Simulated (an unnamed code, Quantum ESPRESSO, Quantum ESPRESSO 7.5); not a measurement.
# Mg(0001), 4 layers, one monolayer of Li on fcc sites: capacitance across a vacuum gap

How does the Fermi level of Mg(0001), 4 layers, one monolayer of Li on fcc sites move as charge is added against a counter-electrode?

Program: Quantum ESPRESSO 7.5. Level of theory: plane-wave DFT, PBE, GBRV ultrasoft pseudopotentials (geometry by the unnamed code with PAW datasets; geometry under PBE). Results are calculated unless marked as measured.

### 1. The structure

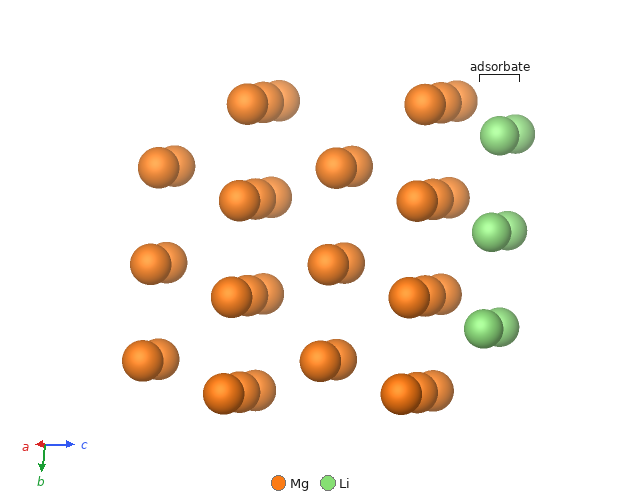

The starting structure, seen from the side, with the c axis across the page (magnesium orange, lithium green). 2×3×1 cells are drawn. Some periodic images of atoms are drawn too.

The cell holds 5 atoms: 4 Mg and 1 Li. Cell: a = 3.210 Å, b = 3.210 Å, c = 25.820 Å, α = 90.0°, β = 90.0°, γ = 60.0°. It derives from Mg. Vacuum lies along c.

### 2. Relaxation with the unnamed code

The geometry comes first, from a plane-wave PAW code, so that the later runs on this slab share one structure.

input.yaml

```yaml
crystal:
  lattice:
    - [3.21, 0.0, 0.0]
    - [1.605, 2.7799415461, 0.0]
    - [0.0, 0.0, 25.81956]
  atoms:
    - { symbol: Mg, position: [0.6666666667, 0.6666666667, 0.3020965501] }
    - { symbol: Mg, position: [0.0, 0.0, 0.4030479218] }
    - { symbol: Mg, position: [0.6666666667, 0.6666666667, 0.5039992936] }
    - { symbol: Mg, position: [0.0, 0.0, 0.6049506653] }
    - { symbol: Li, position: [0.3333333333, 0.3333333333, 0.6804638781] }
kpoints:
  mp_grid: { grid: [12, 12, 1] }
hamiltonian:
  xc: pbe
scf:
  occupations: { method: fermi_dirac, width: 0.1 }
  convergence: { dr2_threshold: 1.0e-08 }
efield:
  axis: 3
  dipole_correction: true
  ramp_position: 0.97
  ramp_width: 0.04
relax:
  f_tol: 0.01
  constraints: [{ sites: [0, 1] }]
output:
  write_potential: true
  write_density: true
  volumetric_format: npy
```

Command:

```bash
$ dft run input.yaml --threads 4 --pin off --max-ram 8192MiB --backend cpu --events-out ev --progress --plain --runs-dir out
```

Numbers of over 12 decimals in the logs are rounded to 6 here.

What it wrote:

```text
Engine: dft, aarch64-unknown-linux-gnu
Pseudopotentials: kind: paw
Pseudopotential: Mg, paw, valence charge 10, recommended cutoff 420 eV (normal), Mg.paw
Pseudopotential: Li, paw, valence charge 3, recommended cutoff 420 eV (normal), Li.paw
Functional definition: PBE
  parameter kappa = 0.804
  parameter beta = 0.066725
  exchange = pbe_x(kappa = kappa, mu = beta*pi^2/3)
  correlation = pbe_c(beta = beta)
Crystal: 5 atoms, lattice volume = 230.404 Å³
Basis set: ecut = 420 eV, 4575 PW (Γ), exchange–correlation on 48×48×360 points (8 copies of the dense FFT grid, shifted against one another)
Bands: 27, of which v1, the nominal top of the filled ones, is band 22 counted from 1 (21 counted from 0)
Symmetry: 6 space group operations
Space group: P3m1 (ITA 156), of the structure as read, at distance tolerance 6.1e-5 Å
k-points: 19 of 144 (time reversal used)
Non-local potential: Mg, projectors of the file, l = 0: 3, l = 1: 2, l = 2: 1
Non-local potential: Li, projectors of the file, l = 0: 3, l = 1: 2, l = 2: 1
PAW form: soft (Blöchl's): semilocal exchange-correlation on the pseudo side does not see the compensation charge
PAW one-centre angular grid: Mg, 110 points (default); XC on 64 Gauss nodes
PAW one-centre angular grid: Li, 110 points (default); XC on 64 Gauss nodes
Initial density: superposition of atomic densities (neutral atoms: chi_scale 0, normalization atom), corrected by the library's trained network
Initial wavefunctions: pseudopotential atomic-orbital guess
Functional: x = pbe(κ = 0.804, μ = 0.219515), c = pbe(β = 0.066725)
SCF iter   1: F=—  HF=-7899.218509 eV  |F-HF|=—  |Δ(HF+E_count)|=         —  Δρ=1.74e-3  dr2=5.46e-1  ethr=1.77e-3  p=0.016 e·Å  D=1.27e-2 V/Å  ΔV_dip=-0.33 eV  dr2_dipole=3.70e-1  V_vac-E_F(+/−)=3.33/3.65 eV  ⟨swp⟩=9.9  Hψ=2857  notcnv=0
efield: sawtooth ramp at fractional position 0.9700 (set: `efield.ramp_position`, or a place that a band, a saddle search or an elastic batch's reference lends), width 0.0400; the density the first Hamiltonian is built on has a dipole p = 0.016 e·Å; the dipole correction subtracts the counter field D = 1.27e-2 V/Å, which shifts the + side's vacuum level by -0.33 eV against the − side's; the planar-averaged density in the ramp window peaks in size at 5.0e-5 e/Å³
preconditioner: auto → LDOS  [metal: Δε(μ)=0.034 eV  Ē_g=4.734 eV  σ=0.100 eV  W_gap=0.09  n_scr=16 (ndim 8)  ℏωp=7.3 eV  f_vac=0.473  D(μ)=2.57/eV (n_scr^D=10)  β→1.0]
SCF iter   2: F=—  HF=-7899.206839 eV  |F-HF|=—  |Δ(HF+E_count)|=   1.17e-2  Δρ=3.71e-4  dr2=2.02e-3  ethr=1.27e-3  p=0.023 e·Å  D=1.81e-2 V/Å  ΔV_dip=-0.47 eV  dr2_dipole=7.77e-4  V_vac-E_F(+/−)=3.28/3.74 eV  ⟨swp⟩=1.4  Hψ=686  notcnv=0
SCF iter   3: F=—  HF=-7899.206623 eV  |F-HF|=—  |Δ(HF+E_count)|=   2.16e-4  Δρ=1.26e-4  dr2=4.76e-4  ethr=4.69e-6  p=0.024 e·Å  D=1.91e-2 V/Å  ΔV_dip=-0.49 eV  dr2_dipole=2.57e-4  V_vac-E_F(+/−)=3.25/3.74 eV  ⟨swp⟩=2.1  Hψ=620  notcnv=0
SCF iter   4: F=—  HF=-7899.206627 eV  |F-HF|=—  |Δ(HF+E_count)|=   4.06e-6  Δρ=3.17e-5  dr2=1.23e-5  ethr=1.11e-6  p=0.024 e·Å  D=1.92e-2 V/Å  ΔV_dip=-0.50 eV  dr2_dipole=2.28e-7  V_vac-E_F(+/−)=3.24/3.74 eV  ⟨swp⟩=1.6  Hψ=539  notcnv=0
SCF iter   5: F=—  HF=-7899.206639 eV  |F-HF|=—  |Δ(HF+E_count)|=   1.16e-5  Δρ=8.45e-6  dr2=7.86e-7  ethr=2.86e-8  p=0.025 e·Å  D=1.93e-2 V/Å  ΔV_dip=-0.50 eV  dr2_dipole=2.76e-8  V_vac-E_F(+/−)=3.24/3.73 eV  ⟨swp⟩=2.0  Hψ=582  notcnv=0
SCF iter   6: F=—  HF=-7899.206616 eV  |F-HF|=—  |Δ(HF+E_count)|=   2.23e-5  Δρ=2.73e-6  dr2=8.09e-8  ethr=1.83e-9  p=0.025 e·Å  D=1.93e-2 V/Å  ΔV_dip=-0.50 eV  dr2_dipole=4.75e-10  V_vac-E_F(+/−)=3.23/3.73 eV  ⟨swp⟩=2.0  Hψ=685  notcnv=0
SCF iter   7: F=-7899.206616 eV  HF=-7899.206616 eV  |F-HF|=1.86e-9  |Δ(HF+E_count)|=   3.13e-8  Δρ=1.02e-6  dr2=4.84e-9  ethr=2.33e-11  p=0.025 e·Å  D=1.93e-2 V/Å  ΔV_dip=-0.50 eV  dr2_dipole=1.82e-9  V_vac-E_F(+/−)=3.23/3.73 eV  ⟨swp⟩=9.1  Hψ=2986  notcnv=0
SCF 1 converged in 7 iterations: F = -7899.206616 eV  dr2 = 4.84e-9
  greatest PAW one-centre occupation: 1.000 electrons in one spin orbital (limit 2), on the Mg atom at site 3 (counted from 0), in its partial waves of l = 0
relax step   1: F+E_penalty+E_count = -7899.20661634 eV  Δ(F+E_penalty+E_count) = +0.000e0 eV  max|allowed force component| = 7.867e-1 eV/Å  Δτ_max = 0.0000 Å  (7 SCF iters, accepted)
Initial density: handed on by an earlier stage of this run
Initial wavefunctions: those handed on with the density
iter 1 solved again at ethr=7.46e-4 eV; its pass at ethr=3.10e-3 eV (dr2=3.21e-1 eV) is discarded
SCF iter   1: F=—  HF=-7899.378660 eV  |F-HF|=—  |Δ(HF+E_count)|=         —  Δρ=2.80e-3  dr2=2.97e-1  ethr=7.46e-4  p=0.025 e·Å  D=1.93e-2 V/Å  ΔV_dip=-0.50 eV  dr2_dipole=5.47e-2  V_vac-E_F(+/−)=3.20/3.70 eV  ⟨swp⟩=1.0  Hψ=2192  notcnv=0
efield: sawtooth ramp at fractional position 0.9700 (set: `efield.ramp_position`, or a place that a band, a saddle search or an elastic batch's reference lends), width 0.0400; the density the first Hamiltonian is built on has a dipole p = 0.025 e·Å; the dipole correction subtracts the counter field D = 1.93e-2 V/Å, which shifts the + side's vacuum level by -0.50 eV against the − side's; the planar-averaged density in the ramp window peaks in size at 2.7e-6 e/Å³
preconditioner: auto → LDOS  [metal: Δε(μ)=0.054 eV  Ē_g=4.668 eV  σ=0.100 eV  W_gap=0.13  n_scr=16 (ndim 8)  ℏωp=7.3 eV  f_vac=0.463  D(μ)=2.63/eV (n_scr^D=10)  β→1.0]
SCF iter   2: F=—  HF=-7899.347253 eV  |F-HF|=—  |Δ(HF+E_count)|=   3.14e-2  Δρ=1.07e-3  dr2=7.85e-3  ethr=6.91e-4  p=0.020 e·Å  D=1.54e-2 V/Å  ΔV_dip=-0.40 eV  dr2_dipole=4.57e-4  V_vac-E_F(+/−)=3.35/3.75 eV  ⟨swp⟩=2.3  Hψ=650  notcnv=0
SCF iter   3: F=—  HF=-7899.349715 eV  |F-HF|=—  |Δ(HF+E_count)|=   2.46e-3  Δρ=2.55e-4  dr2=7.21e-4  ethr=1.83e-5  p=0.019 e·Å  D=1.51e-2 V/Å  ΔV_dip=-0.39 eV  dr2_dipole=2.47e-4  V_vac-E_F(+/−)=3.36/3.75 eV  ⟨swp⟩=2.4  Hψ=683  notcnv=0
SCF iter   4: F=—  HF=-7899.349649 eV  |F-HF|=—  |Δ(HF+E_count)|=   6.58e-5  Δρ=8.45e-5  dr2=9.35e-5  ethr=1.68e-6  p=0.019 e·Å  D=1.46e-2 V/Å  ΔV_dip=-0.38 eV  dr2_dipole=3.04e-5  V_vac-E_F(+/−)=3.37/3.75 eV  ⟨swp⟩=2.0  Hψ=623  notcnv=0
SCF iter   5: F=—  HF=-7899.349671 eV  |F-HF|=—  |Δ(HF+E_count)|=   2.14e-5  Δρ=3.46e-5  dr2=6.10e-6  ethr=2.17e-7  p=0.018 e·Å  D=1.43e-2 V/Å  ΔV_dip=-0.37 eV  dr2_dipole=2.03e-6  V_vac-E_F(+/−)=3.38/3.75 eV  ⟨swp⟩=1.9  Hψ=551  notcnv=0
[...]
SCF iter   4: F=—  HF=-7899.366358 eV  |F-HF|=—  |Δ(HF+E_count)|=   5.38e-6  Δρ=3.90e-5  dr2=1.66e-5  ethr=3.83e-7  p=0.014 e·Å  D=1.10e-2 V/Å  ΔV_dip=-0.28 eV  dr2_dipole=6.99e-9  V_vac-E_F(+/−)=3.47/3.75 eV  ⟨swp⟩=2.0  Hψ=609  notcnv=0
SCF iter   5: F=—  HF=-7899.366377 eV  |F-HF|=—  |Δ(HF+E_count)|=   1.86e-5  Δρ=1.23e-5  dr2=2.05e-6  ethr=3.87e-8  p=0.014 e·Å  D=1.13e-2 V/Å  ΔV_dip=-0.29 eV  dr2_dipole=4.68e-9  V_vac-E_F(+/−)=3.46/3.75 eV  ⟨swp⟩=2.0  Hψ=590  notcnv=0
SCF iter   6: F=—  HF=-7899.366353 eV  |F-HF|=—  |Δ(HF+E_count)|=   2.34e-5  Δρ=4.13e-6  dr2=1.19e-7  ethr=4.76e-9  p=0.015 e·Å  D=1.14e-2 V/Å  ΔV_dip=-0.29 eV  dr2_dipole=1.15e-8  V_vac-E_F(+/−)=3.46/3.75 eV  ⟨swp⟩=2.1  Hψ=594  notcnv=0
SCF iter   7: F=—  HF=-7899.366354 eV  |F-HF|=—  |Δ(HF+E_count)|=   7.08e-8  Δρ=1.49e-6  dr2=1.29e-8  ethr=2.33e-11  p=0.015 e·Å  D=1.15e-2 V/Å  ΔV_dip=-0.30 eV  dr2_dipole=1.27e-9  V_vac-E_F(+/−)=3.46/3.75 eV  ⟨swp⟩=9.4  Hψ=3172  notcnv=0
SCF iter   8: F=-7899.366354 eV  HF=-7899.366354 eV  |F-HF|=9.64e-11  |Δ(HF+E_count)|=   1.99e-9  Δρ=3.81e-7  dr2=5.18e-10  ethr=2.33e-11  p=0.015 e·Å  D=1.15e-2 V/Å  ΔV_dip=-0.30 eV  dr2_dipole=2.50e-11  V_vac-E_F(+/−)=3.46/3.75 eV  ⟨swp⟩=7.9  Hψ=2679  notcnv=0
SCF 3 converged in 8 iterations: F = -7899.366354 eV  dr2 = 5.18e-10
relax step   3: F+E_penalty+E_count = -7899.36635356 eV  Δ(F+E_penalty+E_count) = -1.671e-2 eV  max|allowed force component| = 3.523e-2 eV/Å  Δτ_max = 0.1849 Å  (8 SCF iters, accepted)
SCF iter   1: F=—  HF=-7899.368168 eV  |F-HF|=—  |Δ(HF+E_count)|=         —  Δρ=6.36e-4  dr2=1.44e-2  ethr=3.37e-4  p=0.015 e·Å  D=1.15e-2 V/Å  ΔV_dip=-0.30 eV  dr2_dipole=2.25e-4  V_vac-E_F(+/−)=3.45/3.75 eV  ⟨swp⟩=3.1  Hψ=1113  notcnv=0
efield: sawtooth ramp at fractional position 0.9700 (set: `efield.ramp_position`, or a place that a band, a saddle search or an elastic batch's reference lends), width 0.0400; the density the first Hamiltonian is built on has a dipole p = 0.015 e·Å; the dipole correction subtracts the counter field D = 1.15e-2 V/Å, which shifts the + side's vacuum level by -0.30 eV against the − side's; the planar-averaged density in the ramp window peaks in size at 3.4e-6 e/Å³
preconditioner: auto → LDOS  [metal: Δε(μ)=0.065 eV  Ē_g=4.633 eV  σ=0.100 eV  W_gap=0.16  n_scr=16 (ndim 8)  ℏωp=7.3 eV  f_vac=0.450  D(μ)=2.74/eV (n_scr^D=12)  β→1.0]
SCF iter   2: F=—  HF=-7899.367343 eV  |F-HF|=—  |Δ(HF+E_count)|=   8.25e-4  Δρ=2.56e-4  dr2=4.86e-3  ethr=3.34e-5  p=0.014 e·Å  D=1.07e-2 V/Å  ΔV_dip=-0.28 eV  dr2_dipole=3.01e-3  V_vac-E_F(+/−)=3.48/3.76 eV  ⟨swp⟩=1.5  Hψ=679  notcnv=0
SCF iter   3: F=—  HF=-7899.367333 eV  |F-HF|=—  |Δ(HF+E_count)|=   9.53e-6  Δρ=8.36e-5  dr2=4.41e-4  ethr=1.13e-5  p=0.014 e·Å  D=1.06e-2 V/Å  ΔV_dip=-0.27 eV  dr2_dipole=2.89e-4  V_vac-E_F(+/−)=3.48/3.75 eV  ⟨swp⟩=1.3  Hψ=518  notcnv=0
SCF iter   4: F=—  HF=-7899.367325 eV  |F-HF|=—  |Δ(HF+E_count)|=   8.06e-6  Δρ=1.63e-5  dr2=9.15e-6  ethr=1.03e-6  p=0.013 e·Å  D=1.06e-2 V/Å  ΔV_dip=-0.27 eV  dr2_dipole=6.87e-6  V_vac-E_F(+/−)=3.48/3.75 eV  ⟨swp⟩=1.3  Hψ=522  notcnv=0
SCF iter   5: F=—  HF=-7899.367323 eV  |F-HF|=—  |Δ(HF+E_count)|=   2.47e-6  Δρ=5.79e-6  dr2=8.45e-7  ethr=2.13e-8  p=0.014 e·Å  D=1.07e-2 V/Å  ΔV_dip=-0.28 eV  dr2_dipole=7.10e-7  V_vac-E_F(+/−)=3.47/3.75 eV  ⟨swp⟩=2.0  Hψ=614  notcnv=0
SCF iter   6: F=—  HF=-7899.367323 eV  |F-HF|=—  |Δ(HF+E_count)|=   1.20e-7  Δρ=2.30e-6  dr2=1.02e-7  ethr=1.97e-9  p=0.014 e·Å  D=1.08e-2 V/Å  ΔV_dip=-0.28 eV  dr2_dipole=2.97e-8  V_vac-E_F(+/−)=3.47/3.75 eV  ⟨swp⟩=1.7  Hψ=546  notcnv=0
SCF iter   7: F=—  HF=-7899.367323 eV  |F-HF|=—  |Δ(HF+E_count)|=   1.01e-8  Δρ=6.81e-7  dr2=2.62e-8  ethr=2.37e-10  p=0.014 e·Å  D=1.08e-2 V/Å  ΔV_dip=-0.28 eV  dr2_dipole=9.92e-9  V_vac-E_F(+/−)=3.47/3.75 eV  ⟨swp⟩=1.8  Hψ=537  notcnv=0
SCF iter   8: F=-7899.367323 eV  HF=-7899.367323 eV  |F-HF|=1.56e-10  |Δ(HF+E_count)|=  9.61e-10  Δρ=2.63e-7  dr2=2.69e-10  ethr=2.33e-11  p=0.014 e·Å  D=1.08e-2 V/Å  ΔV_dip=-0.28 eV  dr2_dipole=3.22e-11  V_vac-E_F(+/−)=3.47/3.75 eV  ⟨swp⟩=8.1  Hψ=2608  notcnv=0
SCF 4 converged in 8 iterations: F = -7899.367323 eV  dr2 = 2.69e-10
relax step   4: F+E_penalty+E_count = -7899.36732300 eV  Δ(F+E_penalty+E_count) = -9.694e-4 eV  max|allowed force component| = 1.778e-3 eV/Å  Δτ_max = 0.0611 Å  (8 SCF iters, accepted)
NSCF: frozen V_eff on 19 k-points
the band table was solved once a step of the walk had ended and its energy, with any forces and stress, was formed, with the checks that follow a solve (2554 applications of the Hamiltonian). They found nothing against the state; the energy, forces and stress were not computed again (output.eigenvalues in the input reference)
WARN: The input density's exchange-correlation potential varies sharply where the density is thin. Do not read a vacuum level from v_tot or v_xc, or from such a field of the output density. On a cell that repeats whose density bears no net charge and no dipole along the vacuum's axis use v_es (v_loc + v_h of the components); under efield.dipole_correction with no amplitude use v_es + v_field, which holds any external [...]
SCF converged after 8 iterations
Free energy (F): -7899.367323 eV
Harris-Foulkes:  -7899.367323 eV  (|F-HF|=1.56e-10)
Internal energy: -7899.278919 eV  (E = F + TS)
E sigma→0 (E₀):  -7899.323121 eV
Entropy (-TS):   -0.088404 eV (-17.681 meV/atom)
Fermi energy:    0.564684 eV
Dipole field:    D = 0.010798 V/Å  (p = 0.013749 e·Å, saw-weighted, corrected)
Work function:   Φ+ = 3.4713 eV   Φ− = 3.7501 eV
Levels:          The Fermi level and band energies are counted from a zero that moves with the ramp; work functions are not
--- Per-component energies (eV) ---
  E_band       = -1726.132496
  E_kinetic    = 319.120069
  E_local      = -32449.895386  (includes V_loc(G=0)·N_el)
  E_nonlocal   = 349.710594
  E_hartree    = 15169.587556
  E_xc         = -122.511286
  E_vxc        = -157.961680  (∫ρ·V_xc dr)
  E_paw        = -1191.455771  (= ΣΔE_a)
  E_vpaw       = -126.519552  (= ΣTr[D̂ρ^β])
  E_aug_tail   = 0.000004  (compensation charges beyond the density's cutoff)
  E_efield     = 0.000074  (sawtooth field / dipole correction)
  E_vefield    = 0.238926  (∫n·V_field dr)
  E_ewald      = 10026.165226
  E_smearing   = -0.088404  (= −TS)
  E_closure    = 0.000000  (closes the sum)
  Σ components = -7899.367323   (vs F -7899.367323, Δ=0.00e0)
--- Forces (eV/Å), atoms counted from 1 ---
  atom   1  Mg    -0.00000000     0.00000000    -0.01750707
  atom   2  Mg     0.00000000    -0.00000000     0.01547246
  atom   3  Mg    -0.00000000     0.00000000    -0.00059688
  atom   4  Mg     0.00000000    -0.00000000     0.00085394
  atom   5  Li     0.00000000    -0.00000000     0.00177848
  max |Σ_I F_I| component: 9.44e-7 eV/Å
--- Band table (eV; the first three rows and the last of 19) ---
  k-point 0: bands = [... 18 lower, -5.2961, -4.1264, -2.6001, -1.0875, 0.0776, 1.7295, 3.3341, 3.8026, ... 1 higher]
  k-point 1: bands = [... 18 lower, -5.1620, -3.9949, -2.4745, -0.9693, 0.2002, 1.8561, 3.4560, 3.9348, ... 1 higher]
  k-point 2: bands = [... 18 lower, -4.7608, -3.6019, -2.0999, -0.6157, 0.5666, 2.2312, 3.8142, 4.3287, ... 1 higher]
  k-point 18: bands = [... 18 lower, 0.2223, 0.2229, 0.7290, 0.8479, 0.9162, 1.7631, 1.9245, 2.4420, ... 1 higher]
--- Relaxed structure (4 steps of the walk, 4 accepted, 0 SCFs on fresh bases) ---
  F+E_penalty+E_count = -7899.36732300 eV   max|allowed force component| = 1.778e-3 eV/Å
  atoms:
    - { symbol: Mg, position: [0.666667, 0.666667, 0.302097] }
    - { symbol: Mg, position: [-1.850371707762447e-17, -1.850371707762447e-17, 0.4030479218] }
    - { symbol: Mg, position: [0.666667, 0.666667, 0.503095] }
    - { symbol: Mg, position: [-1.850371707762447e-17, -1.850371707762447e-17, 0.603853] }
    - { symbol: Li, position: [0.333333, 0.333333, 0.697533] }
```

The job ended after 7.7 s (4 threads of Arm Neoverse V2, shared host; peak memory 0.5 GiB; 29 s of CPU time).

The steps of the relaxation:

```csv
step,energy less that of the first step (eV),largest force component (eV/Å)
1,0.0000,0.7867
2,-0.1430,0.1812
3,-0.1597,0.0352
4,-0.1607,0.0018
```

Forces are held to the 6 operations that the run works with; a distortion that breaks them can't arise in this run.

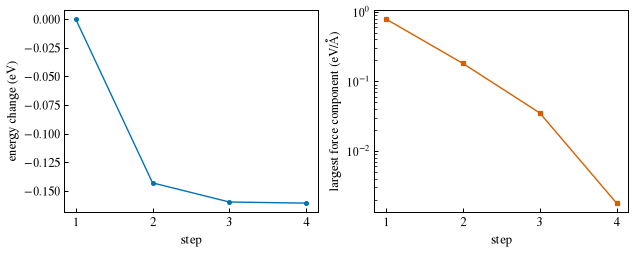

Energy and largest force along the relaxation.

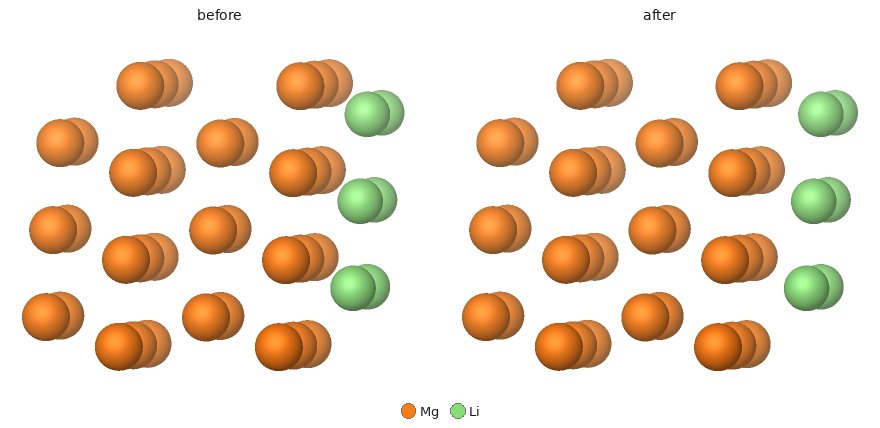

The structure before and after the relaxation, drawn at the same scale.

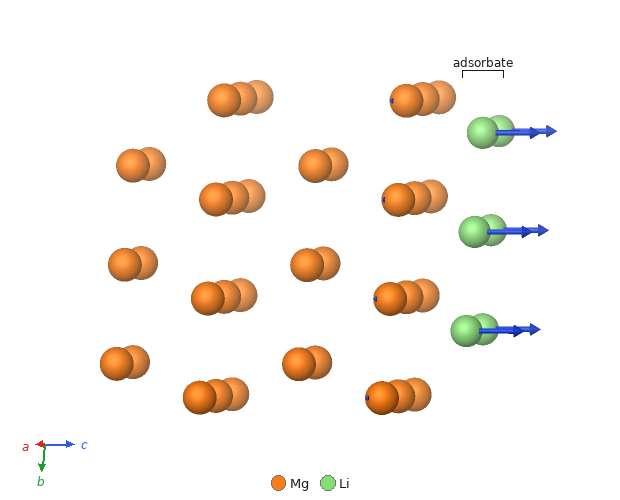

Displacements in the relaxation, exaggerated; the longest in the cell stands for 0.44 Å. 2×3×1 cells are drawn. Some periodic images of atoms are drawn too.

The atoms that moved most (Å):

| atom | dx | dy | dz | length |
| --- | --- | --- | --- | --- |
| Li5 | 0.000 | 0.000 | 0.441 | 0.441 |
| Mg4 | 0.000 | 0.000 | -0.028 | 0.028 |
| Mg3 | 0.000 | 0.000 | -0.023 | 0.023 |

The relaxed structure:

```cif
data_structure
_symmetry_space_group_name_H-M 'P 1'
_symmetry_Int_Tables_number 1
_cell_length_a 3.2100
_cell_length_b 3.2100
_cell_length_c 25.8196
_cell_angle_alpha 90.000
_cell_angle_beta 90.000
_cell_angle_gamma 60.000
_cell_volume 230.40
loop_
_atom_site_label
_atom_site_type_symbol
_atom_site_fract_x
_atom_site_fract_y
_atom_site_fract_z
_atom_site_occupancy
Mg1 Mg 0.66667 0.66667 0.30210 1
Mg2 Mg 0.00000 0.00000 0.40305 1
Mg3 Mg 0.66667 0.66667 0.50310 1
Mg4 Mg 0.00000 0.00000 0.60385 1
Li5 Li 0.33333 0.33333 0.69753 1
```

The relaxation lowers the energy by 32 meV an atom. Held were the atoms numbered 1 and 2; the forces quoted are those on the free ones.

Read from the output:

- free energy: -7899.3673 eV
- energy at zero smearing: -7899.3231 eV
- smearing term TS: 0.08840 eV
- Fermi energy: 0.5647 eV
- symmetry operations: 6
- work function of the upper face: 3.471 eV
- work function of the lower face: 3.750 eV
- dipole along the normal: 0.01375 e·Å

[end of part 1 of 5]

[Logs are printed without paths, hosts, clocks, repeated set-up lines and the standing remarks that a program may print on its own settings, such as how far it seeks lower states.]

[Hosts, paths, dates, database ids (printed as entryN), source tags and the programs' standing remarks are cut or masked in the printed files.]

[Maps of the electrostatic potential energy from the unnamed code leave out the sawtooth potential of an applied field or a dipole correction, so their vacuum need not be flat; planar profiles and work functions include it.]
